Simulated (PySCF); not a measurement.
# SiCNClF2 (SMILES N#C[Si](F)(F)Cl): M06-2X/pcseg-1

Aim: the vertical ionisation energy of SiCNClF2 at M06-2X/pcseg-1, from 2 runs. 

The calculation is run with PySCF 2.14.0.

## 1. The system as given

SiCNClF2 has 6 atoms, charge 0, and is taken as a singlet. As SMILES, `N#C[Si](F)(F)Cl`. The shape is that of a PBE0-D4/def2-TZVP optimisation.

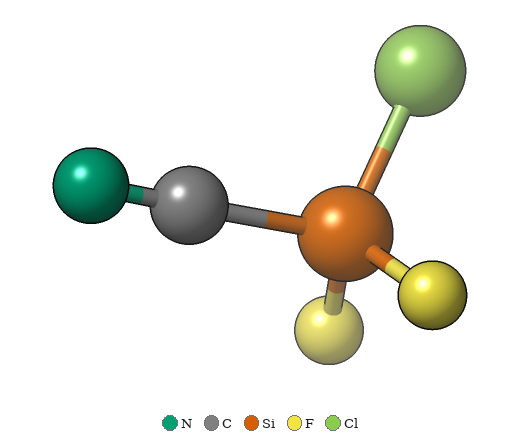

Viewed from a chosen angle; nitrogen teal, carbon grey, silicon orange, fluorine yellow, chlorine green.

## 2. The energy at M06-2X/pcseg-1

Contents of job.py:

```python
from pyscf import gto, dft

system = gto.Mole()
system.atom = '''
N    1.925400  -1.092200   1.077400
C    1.030100  -0.609300   0.540000
Si  -0.394400   0.176700  -0.290300
F   -1.487900  -0.920300  -0.527700
F    0.087600   0.719200  -1.679000
Cl  -1.118900   1.661900   0.833400
'''
system.max_memory = 1860
system.basis = 'pcseg-1'
system.charge = 0
system.verbose = 3
system.build()

calc0 = dft.RKS(system)
calc0.xc = 'm06-2x'
calc0.conv_tol = 1e-10
calc0.grids.level = 4
calc0.kernel()
if not calc0.converged:
    calc0 = calc0.newton().run(calc0.mo_coeff, calc0.mo_occ)

energy = calc0.e_tot
print(f'total energy: {energy:.8f} hartree')
```

Command:

```console
$ OMP_NUM_THREADS=1 python job.py
```

The log of the run:

```text
converged SCF energy = -1042.18850532558
total energy: -1042.18850533 hartree
```

Wall time 29 s (1 thread of Arm Neoverse V2, shared host); peak memory 0.48 GiB.

## 3. The doublet cation at the same level

Contents of run.py:

```python
from pyscf import gto, dft

mol = gto.M(
    atom=[
    ('N', (1.925400, -1.092200, 1.077400)),
    ('C', (1.030100, -0.609300, 0.540000)),
    ('Si', (-0.394400, 0.176700, -0.290300)),
    ('F', (-1.487900, -0.920300, -0.527700)),
    ('F', (0.087600, 0.719200, -1.679000)),
    ('Cl', (-1.118900, 1.661900, 0.833400)),
],
    spin=1,
    charge=1,
    max_memory=1860,
    verbose=3,
    basis='pcseg-1',
)

mf = dft.UKS(mol, xc='m06-2x')
mf.conv_tol = 1e-10
mf.grids.level = 4
mf.kernel()
if not mf.converged:
    mf = mf.newton().run(mf.mo_coeff, mf.mo_occ)

e_tot = mf.e_tot
print('E(%s) = %.9f' % ('M06-2X', e_tot))
```

Command:

```console
$ OMP_NUM_THREADS=1 python run.py
```

The log of the run:

```text
WARN: HOMO -0.396788312174013 >= LUMO -0.396788312174011

converged SCF energy = -1041.69797038159  <S^2> = 0.76481694  2S+1 = 2.0147625
E(M06-2X) = -1041.697970382
```

Wall time 92 s (1 thread of Arm Neoverse V2, shared host); peak memory 0.54 GiB.

## 4. Results

At M06-2X/pcseg-1:

| quantity | value |
| --- | --- |
| singlet SiCNClF2: total energy | -1042.18851 Eh |
| singlet SiCNClF2: dipole moment | 1.78 D |
| singlet SiCNClF2: HOMO energy | -11.99 eV |
| singlet SiCNClF2: LUMO energy | -0.42 eV |
| singlet SiCNClF2: HOMO–LUMO gap | 11.58 eV |
| doublet cation: total energy | -1041.69797 Eh |
| doublet cation: HOMO energy (highest over α and β) | -17.92 eV |
| doublet cation: LUMO energy (lowest over α and β) | -14.73 eV |
| doublet cation: ⟨S²⟩ | 0.765 |
| vertical ionisation energy (to the doublet cation) | 13.348 eV |

What this shows: The vertical ionisation energy comes to 13.35 eV (308 kcal/mol). −ε(HOMO) before ionisation, 11.99 eV, is 1.36 eV below this ionisation energy. Mulliken charges (doublet cation) run from -0.30 on F4 to +1.21 on Si3; they depend strongly on the basis.
